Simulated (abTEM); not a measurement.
# Electron beams through YS along [110]

YS in the cubic space group Fm3̄m; a = 5.525 Å. A parallel beam of 200 keV electrons enters along [110]; the intensities behind ever thicker crystals come from a multislice simulation (abTEM), averaged over 3 snapshots of vibrating atoms. Each diffracted beam stands for itself alone; its equivalents by symmetry are as strong.

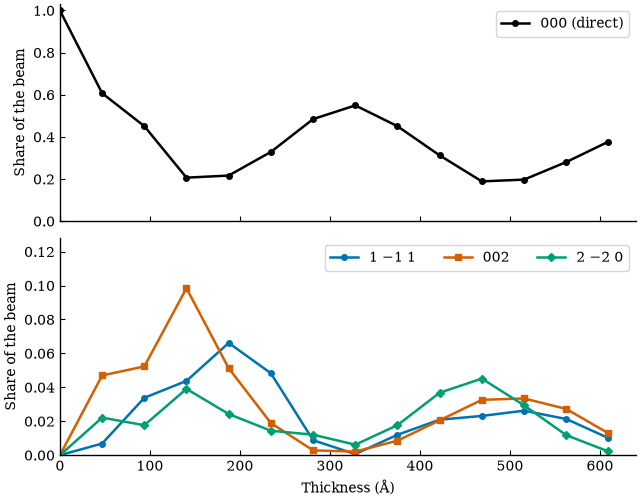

The direct beam falls to 21 % near 141 Å and is back at 55 % near 328 Å. This swing comes from repeated scattering: what leaves the direct beam returns to it further down. The strongest diffracted beam, 002, reaches 9.8 % at 141 Å. The potential includes the change by bonding. With free atoms instead, the largest difference among the thicknesses shown is on 000 at 563 Å: 32.7 instead of 28.1 %. The points lie 47 Å apart, so quicker swings would not show.

Cost of the run (abTEM, diffraction pattern, YS): 2 min of wall time on 1 thread of Arm Neoverse V2, shared host.
